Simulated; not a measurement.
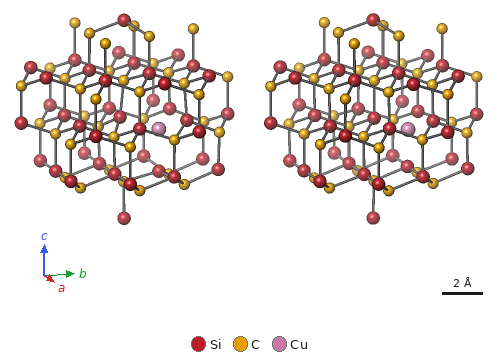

Two geometries of a defect cell of composition Si$_{96}$C$_{95}$Cu, drawn at one scale. One is the start of a relaxation, the other its converged end. The picture is a ball-and-stick view of the atoms within 5.8 Å of the atom that moves most (axes of the cell of the calculation (origin shifted)), seen slightly off an axis.

These are results of DFT, PBEsol, PAW, plane waves, not measurements. Set-up: plane-wave cutoff 420 eV; k-point mesh 1 × 1 × 1; mesh shifted by (0.25, 0.25, 0.25); collinear spin; atoms relaxed in a fixed cell; force threshold 0.03 eV/Å; at most 80 steps.

> Which one is relaxed?

The left one is the relaxed one. The energy falls by 6.251 eV per cell of the calculation in 4 geometry steps. Largest force component: 7.2 eV/Å at the start, 0.023 eV/Å at the end. A Si atom moves most: 0.27 Å along [0 −3 1]. By element the largest moves are Si 0.27 Å, C 0.12 Å, Cu 0.02 Å. The cell stays as it was. Among the contacts that change: Si–Si 3.059 → 3.478 Å, Si–Si 3.073 → 3.462 Å, Cu–Si 1.881 → 2.138 Å, Cu–Si 1.909 → 2.125 Å. Bond angles that change, for instance: Si–C–Si 112.2° → 103.1°, Si–C–Si 111.4° → 103.2°, C–Si–C 106.9° → 114.5°. Cost: 23 s on 1 × NVIDIA GB300 Max-Q with 8 threads of Arm Neoverse-V2, peak memory 2.7 GiB.
